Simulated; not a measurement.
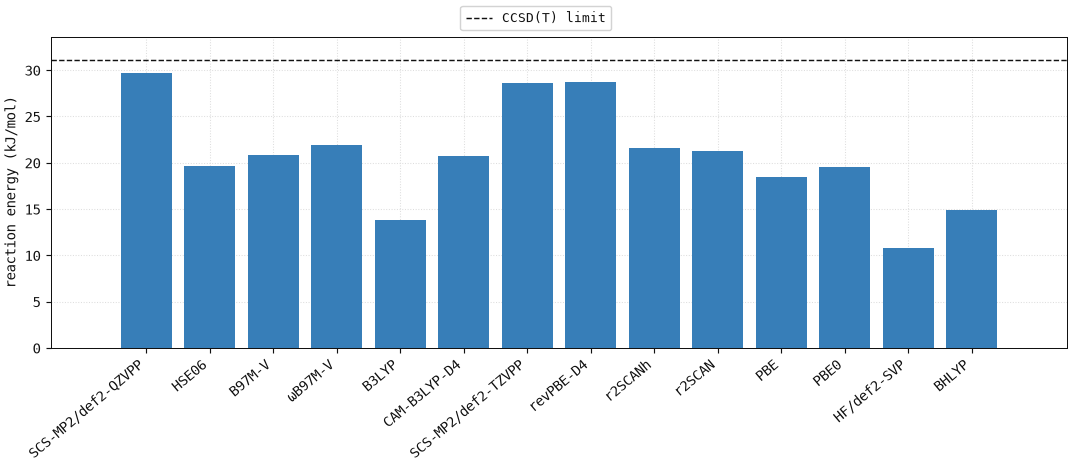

Electronic reaction energy of C₃H₇ClO (COC(C)Cl) + HF (F) → C₂H₄ClF (CC(F)Cl) + CH₄O (CO) (SMILES in brackets) at several levels (functionals in def2-TZVPP unless a basis is named), isolated molecules at PBE0-D4 triple-zeta geometries, minima by their frequencies, no zero-point or thermal terms. The line is frozen-core CCSD(T) at the basis limit (MP2 extrapolated from triple and quadruple zeta, plus CCSD(T) less MP2 in a smaller set). No dispersion term is added to HSE06, B3LYP, r2SCANh, r2SCAN, PBE, PBE0 and BHLYP. The distance of SCS-MP2/def2-QZVPP, SCS-MP2/def2-TZVPP and HF/def2-SVP to the limit includes basis error.

What range do the values span, the line included?

Answer. From 10.8 kJ/mol (HF/def2-SVP) to 31.1 kJ/mol (CCSD(T) limit).

Which level comes closest to the line (CCSD(T) limit), and which misses most?

Answer. Closest SCS-MP2/def2-QZVPP (29.7 kJ/mol), against 31.1 kJ/mol; farthest HF/def2-SVP (10.8 kJ/mol).

Caveats: one conformer of each flexible molecule.
